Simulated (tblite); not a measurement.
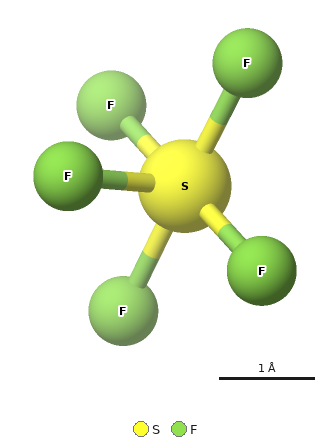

The starting structure (ball-and-stick view, seen at an oblique angle). Bond lengths as drawn: F–S 1.55 to 1.61 Å.

**Run report: SF₅, geometry relaxation**

The run: geometry relaxation of SF₅, multiplicity 2. Method and program: GFN2-xTB geometry optimisation, gas phase (tblite 0.8.0).

### The input
```
{"job": {"kind": "relax", "xc": "GFN2-xTB", "basis": "xTB"}, "charge": 0, "multiplicity": 2}
S      0.017200    -0.004600     0.115500
F     -1.523100    -0.198400    -0.309100
F     -0.424600     1.005900     1.254700
F      0.442000    -0.995600    -1.030600
F     -0.113800    -1.199500     1.158700
F      1.503200     0.207700     0.519500
```

The first line tells a small driver script what to run in tblite; the rest is the geometry in Å.

Run as:
```bash
OMP_NUM_THREADS=1 python <driver script> task.json out
```

### Log
```
step      E/eV     max force
  0    -733.16856    3.668
  1    -733.62311    1.750
  2    -733.84062    0.771
  3    -733.86691    0.520
  4    -733.87395    0.266
  5    -733.87864    0.325
  6    -733.88436    0.294
  7    -733.88771    0.184
  8    -733.88859    0.073
  9    -733.88868    0.014
 10    -733.88869    0.009
```

### Trajectory as extended XYZ (Å, eV, eV/Å), 11 frames, from step=0 to step=10
```
6
Properties=species:S:1:pos:R:3:forces:R:3 step=0 energy=-733.16856
S     0.0172   -0.0046    0.1155   -1.1640   0.9810  -0.7710
F    -1.5231   -0.1984   -0.3091   -2.3980  -0.3350  -0.6240
F    -0.4246    1.0059    1.2547   -0.8560   1.9450   2.1390
F     0.4420   -0.9956   -1.0306    0.9480  -2.0920  -2.2480
F    -0.1138   -1.1995    1.1587   -0.0630  -0.9030   0.6060
F     1.5032    0.2077    0.5195    3.5330   0.4040   0.8990
6
Properties=species:S:1:pos:R:3:forces:R:3 step=1 energy=-733.62311
S     0.0006    0.0094    0.1045    0.0040  -0.0830   0.1430
F    -1.5573   -0.2032   -0.3180   -1.5470  -0.1070  -0.4740
F    -0.4369    1.0337    1.2853   -0.5350   1.2350   1.1180
F     0.4555   -1.0254   -1.0627    0.4710  -0.9910  -1.2660
F    -0.1147   -1.2124    1.1673   -0.0510  -0.3620   0.1740
F     1.5537    0.2135    0.5323    1.6580   0.3070   0.3050
6
Properties=species:S:1:pos:R:3:forces:R:3 step=2 energy=-733.84062
S    -0.0012    0.0087    0.1073    0.0670  -0.5720   0.5120
F    -1.6045   -0.2067   -0.3323   -0.3590   0.1030  -0.1950
F    -0.4532    1.0714    1.3200   -0.1540   0.4340   0.1400
F     0.4702   -1.0565   -1.1018    0.1010  -0.0910  -0.3590
F    -0.1163   -1.2240    1.1731   -0.0220  -0.0660  -0.0360
F     1.6058    0.2227    0.5423    0.3680   0.1910  -0.0610
6
Properties=species:S:1:pos:R:3:forces:R:3 step=3 energy=-733.86691
S    -0.0012   -0.0013    0.1166    0.0520  -0.3880   0.3420
F    -1.6204   -0.2056   -0.3386   -0.0210   0.1230  -0.0850
F    -0.4593    1.0869    1.3297   -0.0440   0.1700  -0.0950
F     0.4752   -1.0648   -1.1163    0.0040   0.1080  -0.0880
F    -0.1169   -1.2277    1.1739   -0.0230  -0.1350   0.0450
F     1.6236    0.2280    0.5435    0.0320   0.1210  -0.1190
6
Properties=species:S:1:pos:R:3:forces:R:3 step=4 energy=-733.87395
S    -0.0008   -0.0104    0.1248    0.0280  -0.1590   0.1420
F    -1.6258   -0.2032   -0.3421    0.0860   0.1070  -0.0320
F    -0.4620    1.0948    1.3313   -0.0060   0.0610  -0.1450
F     0.4769   -1.0657   -1.1226   -0.0210   0.1400   0.0070
F    -0.1176   -1.2318    1.1753   -0.0260  -0.2260   0.1370
F     1.6302    0.2318    0.5419   -0.0610   0.0760  -0.1100
6
Properties=species:S:1:pos:R:3:forces:R:3 step=5 energy=-733.87864
S    -0.0001   -0.0182    0.1319   -0.0030   0.0150  -0.0070
F    -1.6270   -0.1997   -0.3446    0.1110   0.0800  -0.0020
F    -0.4636    1.1003    1.3292    0.0090   0.0090  -0.1340
F     0.4774   -1.0634   -1.1259   -0.0220   0.1180   0.0380
F    -0.1185   -1.2388    1.1791   -0.0240  -0.2660   0.1850
F     1.6326    0.2354    0.5389   -0.0710   0.0440  -0.0800
6
Properties=species:S:1:pos:R:3:forces:R:3 step=6 energy=-733.88436
S     0.0007   -0.0279    0.1407   -0.0440   0.1540  -0.1250
F    -1.6253   -0.1935   -0.3476    0.0910   0.0380   0.0200
F    -0.4652    1.1070    1.3232    0.0150  -0.0250  -0.0820
F     0.4774   -1.0575   -1.1286   -0.0090   0.0570   0.0390
F    -0.1201   -1.2533    1.1878   -0.0150  -0.2340   0.1770
F     1.6334    0.2408    0.5332   -0.0380   0.0100  -0.0300
6
Properties=species:S:1:pos:R:3:forces:R:3 step=7 energy=-733.88771
S     0.0006   -0.0329    0.1455   -0.0510   0.1370  -0.1120
F    -1.6220   -0.1881   -0.3493    0.0390   0.0100   0.0200
F    -0.4659    1.1111    1.3168    0.0090  -0.0200  -0.0260
F     0.4771   -1.0517   -1.1295    0.0040   0.0030   0.0140
F    -0.1215   -1.2677    1.1970   -0.0030  -0.1260   0.0980
F     1.6326    0.2449    0.5282    0.0030  -0.0040   0.0060
6
Properties=species:S:1:pos:R:3:forces:R:3 step=8 energy=-733.88859
S    -0.0001   -0.0330    0.1458   -0.0260   0.0520  -0.0440
F    -1.6199   -0.1859   -0.3495    0.0030   0.0030   0.0110
F    -0.4660    1.1121    1.3138    0.0010  -0.0060  -0.0030
F     0.4769   -1.0493   -1.1294    0.0070  -0.0120  -0.0020
F    -0.1220   -1.2746    1.2016    0.0030  -0.0350   0.0250
F     1.6320    0.2463    0.5264    0.0110  -0.0020   0.0120
6
Properties=species:S:1:pos:R:3:forces:R:3 step=9 energy=-733.88868
S    -0.0005   -0.0320    0.1450   -0.0070   0.0080  -0.0090
F    -1.6197   -0.1857   -0.3493   -0.0040   0.0050   0.0070
F    -0.4659    1.1120    1.3135   -0.0010  -0.0010  -0.0030
F     0.4770   -1.0493   -1.1293    0.0040  -0.0070  -0.0030
F    -0.1220   -1.2756    1.2023    0.0050  -0.0050   0.0000
F     1.6320    0.2463    0.5265    0.0040   0.0000   0.0080
6
Properties=species:S:1:pos:R:3:forces:R:3 step=10 energy=-733.88869
S    -0.0007   -0.0317    0.1447   -0.0010  -0.0020  -0.0010
F    -1.6198   -0.1857   -0.3491   -0.0040   0.0060   0.0060
F    -0.4659    1.1118    1.3136   -0.0020  -0.0010  -0.0050
F     0.4771   -1.0495   -1.1293    0.0020  -0.0040  -0.0010
F    -0.1219   -1.2755    1.2022    0.0040   0.0000  -0.0040
F     1.6320    0.2462    0.5267   -0.0010   0.0010   0.0050
```

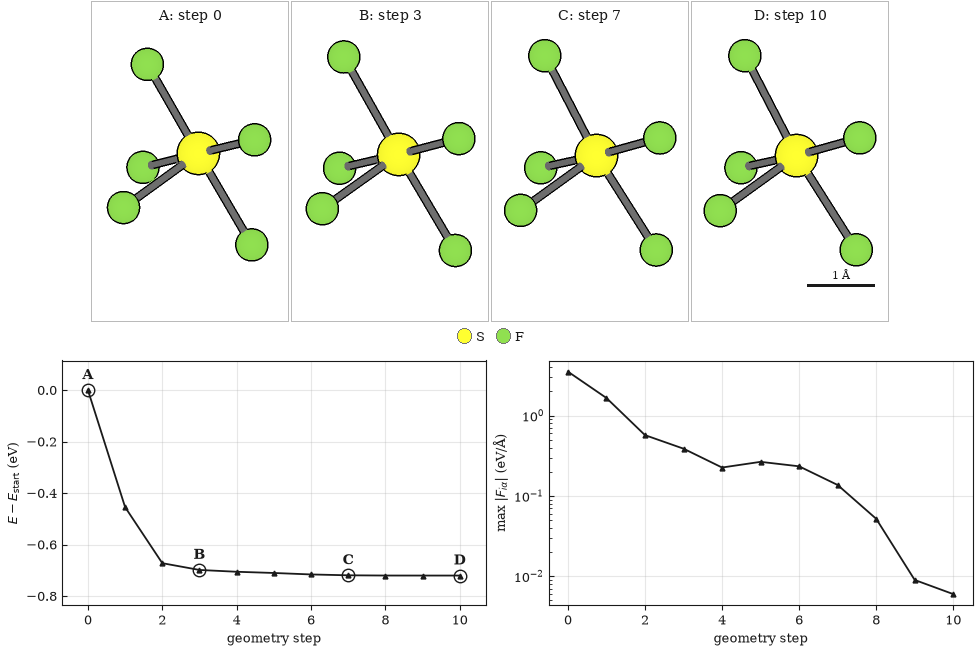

Frames of the relaxation (ball-and-stick view, seen at a tilt) above the curves, on which the letters mark them (steps are counted from 0).

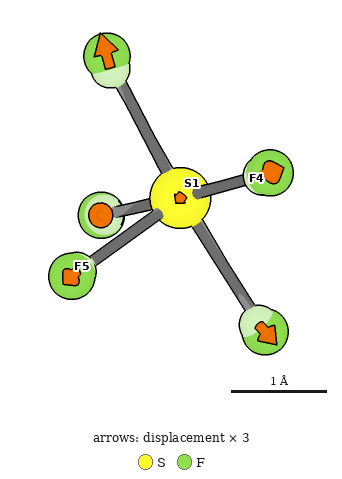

Start (faint) and end (solid) with the displacements as orange arrows, magnified 3 times (ball-and-stick view, seen at a tilt). The two geometries are laid on each other by the best rigid fit. F6 moves most after the best rigid fit: 0.13 Å. By element the largest moves are F 0.13 Å, S 0.04 Å. Among the contacts that change: S1–F6 1.555 → 1.700 Å, S1–F4 1.574 → 1.699 Å, S1–F3 1.586 → 1.700 Å, S1–F2 1.609 → 1.700 Å. Among the angles that change: F2–S1–F6 179.0° → 174.4°, F3–S1–F5 89.1° → 92.7°, F2–S1–F5 90.2° → 92.8°. Over 10 geometry steps the energy falls by 0.720 eV. The largest force component goes from 3.5 to 0.006 eV/Å. (Atoms are counted from 1 in the order of the input.)

### Key numbers

| quantity | value |
| --- | --- |
| outcome | converged |
| total energy | −733.8887 eV |
| hardware | 1 CPU thread, shared host |
| peak memory | 0.39 GiB |

Timing: the GFN2-xTB geometry optimisation behind this (6 atoms in its input) took 0.07 s (wall time) on one thread of Arm Neoverse N1. The machine was shared, so the time is rough.
